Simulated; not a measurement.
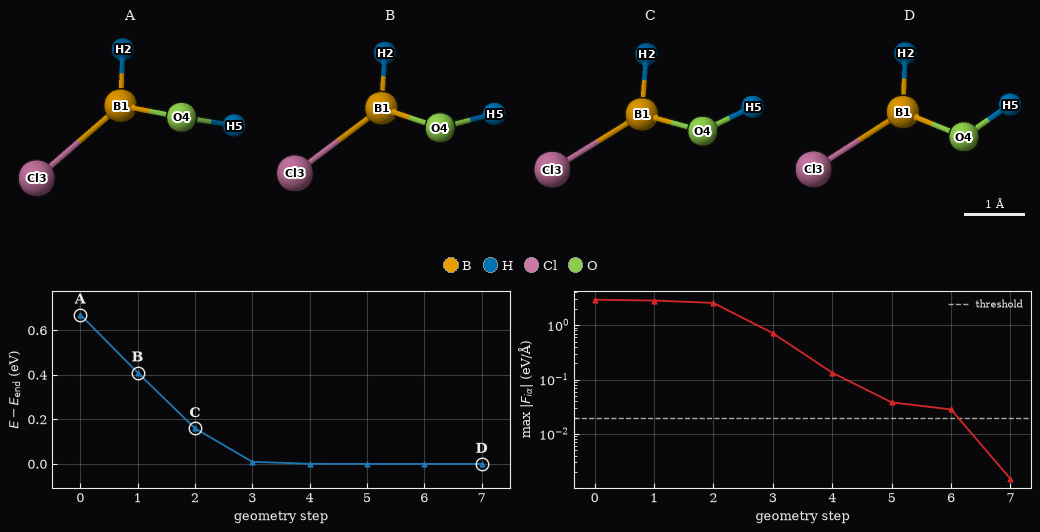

Frames of a relaxation of BH₂OCl, marked on the history of the run. A ball-and-stick model, seen at a tilt.

The run prepares the start of a later molecular dynamics calculation, from a guessed geometry.

Level of theory: RHF/def2-SVPD. (no spin polarisation; force threshold 0.02 eV/Å; at most 40 steps)

> What happens along the run?

The largest move after the best rigid fit is that of O4, 0.41 Å. By element the largest moves are O 0.41 Å, H 0.40 Å, Cl 0.18 Å, B 0.12 Å. Some distances before and after: B1–Cl3 1.860 → 1.777 Å, B1–O4 1.410 → 1.332 Å, O4–H5 1.010 → 0.943 Å. Among the angles between lasting bonds that change: B1–O4–H5 109.5° → 115.4°, H2–B1–O4 120.0° → 123.3°. Among other motions, groups turn about B1–O4 by about 65°. The energy falls by 0.671 eV in 7 geometry steps. Largest force component: 2.9 eV/Å at the start, 0.0015 eV/Å at the end. Cost: 9.5 s on 1 thread of Intel(R) Xeon(R) Platinum 8488C (Sapphire Rapids) (shared host), peak memory 0.16 GiB. From step 0 to 1: H5 moves most (0.19 Å), energy −0.260 eV. From step 1 to 2: O4 moves most (0.20 Å), energy −0.250 eV. From step 2 to 7: O4 moves most (0.10 Å), energy −0.160 eV.

Limits of the set-up: Hartree-Fock leaves out electron correlation.
